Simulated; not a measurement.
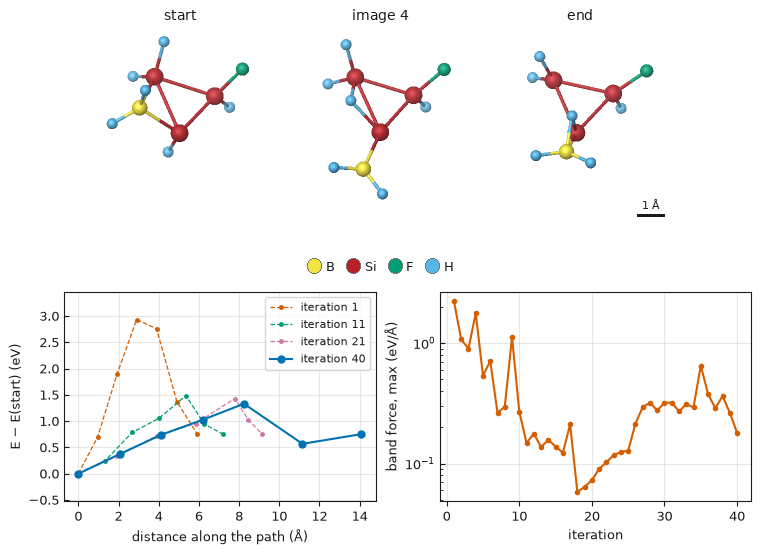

NEB run on BSi$_{3}$H$_{6}$F. Images are numbered from 0 (start) to 6 (end). The plot follows the band through its iterations. The picture is a ball-and-stick view, seen at a tilt.

Theory: RKS PBE0-D4/def2-SVP.

Input file:
```yaml
crystal:
  periodic: [false, false, false]
  atoms:
    - { symbol: B, position_ang: [0.680753, 1.673432, -0.13565] }
    - { symbol: Si, position_ang: [-0.479572, 0.543571, -1.269109] }
    - { symbol: Si, position_ang: [0.735243, -0.247403, 0.752386] }
    - { symbol: Si, position_ang: [-1.309231, -1.223942, -0.107376] }
    - { symbol: F, position_ang: [-2.517568, -1.093779, 0.973368] }
    - { symbol: H, position_ang: [1.69695, 1.993727, -0.710271] }
    - { symbol: H, position_ang: [0.153332, 2.412537, 0.662954] }
    - { symbol: H, position_ang: [0.345971, -0.373842, -2.151478] }
    - { symbol: H, position_ang: [1.928241, -1.123111, 0.60915] }
    - { symbol: H, position_ang: [0.235375, -0.056925, 2.143723] }
    - { symbol: H, position_ang: [-1.404095, -2.561465, -0.747197] }
basis:
  gaussian: { orbitals: def2-SVP }
hamiltonian:
  xc: pbe0
  dispersion: d4
neb:
  order_check: false
  images: 5
  f_tol: 0.05
  max_iterations: 40
  initial_path: linear
  final_atoms:
    - { symbol: B, position_ang: [0.47003021, 2.11434164, -0.94316227] }
    - { symbol: Si, position_ang: [0.18046321, 0.22317088, -0.83166511] }
    - { symbol: Si, position_ang: [0.82558763, -1.28554637, 0.9196081] }
    - { symbol: Si, position_ang: [-1.31016298, -1.33739009, 0.00227] }
    - { symbol: F, position_ang: [-2.75602542, -1.1630819, 0.72422117] }
    - { symbol: H, position_ang: [1.59488033, 2.51446729, -0.77906867] }
    - { symbol: H, position_ang: [-0.43786964, 2.80598851, -1.33058466] }
    - { symbol: H, position_ang: [0.06173942, 1.52265499, 0.24709048] }
    - { symbol: H, position_ang: [1.72748709, -2.47082744, 0.80904237] }
    - { symbol: H, position_ang: [1.06976093, -0.50556921, 2.16855829] }
    - { symbol: H, position_ang: [-1.36049177, -2.47540832, -0.9658097] }
```

Command:
```bash
dft run input.yaml --threads 2 --pin off --max-ram 3072MiB --backend cpu --events-out ev --progress --plain --runs-dir out
```

### Judge this run.

The result isn't final. The band hadn't converged when the run stopped after 40 iterations. The largest component of the band force went from 2.2 to 0.18 eV/Å. The barrier read from it is provisional, though the highest image hardly moved in the last two iterations. The straight starting path can push atoms close together and costs iterations. The first iteration put the highest image at 2.93 eV. Relative to the start the highest point is image 4 at +1.33 eV and the end lies at +0.75 eV, but the profile dips to +0.57 eV at image 5 on the way, so there may be an intermediate minimum, or an end is no minimum.

Run time: the PBE0-D4/def2-SVP path search behind this (11 atoms in its input) lasted 14 min of wall time on 2 threads of Intel Xeon Platinum 8175M (Skylake/Cascade Lake), with a peak memory of 0.3 GiB. The host was shared, and the program was a development build.
